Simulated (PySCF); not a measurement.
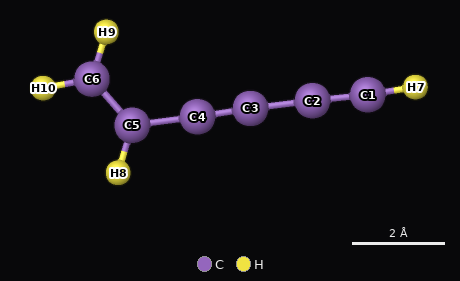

This is the input geometry for a relaxation of C6H4. A ball-and-stick model, seen face on.

The start comes from GFN2-xTB. Its atoms were then displaced at random by about 0.01 Å.

All numbers below come from PBE0-D3(BJ)/def2-SVP geometry optimisation, gas phase in PySCF 2.14.0, density-fitted response routines.

```xyz
10

C     3.0522    1.7843   -0.7987
C     2.0692    1.1094   -0.5738
C     0.9782    0.3302   -0.3216
C     0.0655   -0.3610   -0.0879
C    -1.0783   -1.1843    0.1849
C    -2.3397   -0.7584    0.0905
H     3.8730    2.4142   -1.0011
H    -0.8263   -2.1835    0.5036
H    -2.5784    0.2442   -0.2018
H    -3.1649   -1.4160    0.3319
```

Q: What does the optimiser find from here?

A: The largest move after the best rigid fit is that of H7, 0.071 Å. By element the largest moves are H 0.071 Å, C 0.043 Å. Among the contacts that change: C3–C4 1.169 → 1.222 Å, C6–H9 1.071 → 1.093 Å, C1–H7 1.054 → 1.074 Å, C5–H8 1.079 → 1.097 Å. Among the angles between lasting bonds that change: C6–C5–H8 122.5° → 119.6°, C2–C1–H7 177.0° → 179.8°, C4–C5–H8 113.7° → 116.0°. After 6 geometry steps the energy has fallen by 4.77 kcal/mol.

History of the run:

```tsv
step	E − E(0), kcal/mol
0	0.00
1	-4.61
2	-4.71
3	-4.75
4	-4.76
5	-4.77
6	-4.77
```

The structure at the end:

```xyz
10

C     3.0815    1.8145   -0.8093
C     2.1073    1.1214   -0.5778
C     1.0119    0.3449   -0.3159
C     0.0294   -0.3453   -0.0862
C    -1.0867   -1.1724    0.1928
C    -2.3669   -0.7770    0.1034
H     3.9423    2.4234   -1.0151
H    -0.8579   -2.2004    0.5003
H    -2.6307    0.2390   -0.2002
H    -3.1798   -1.4690    0.3341
```

After the run, drawn alike:

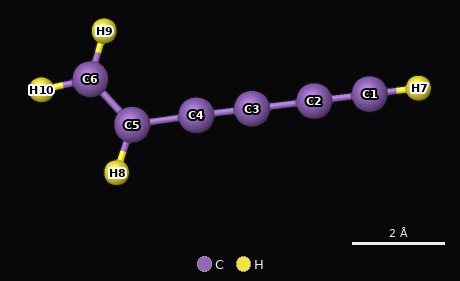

Cost: the PBE0-D3(BJ)/def2-SVP geometry optimisation behind this (10 atoms in its input) took 21 s of wall time on one thread of Arm Neoverse V1, with a peak memory of 0.41 GiB. The host was shared with other jobs, which can slow a run.
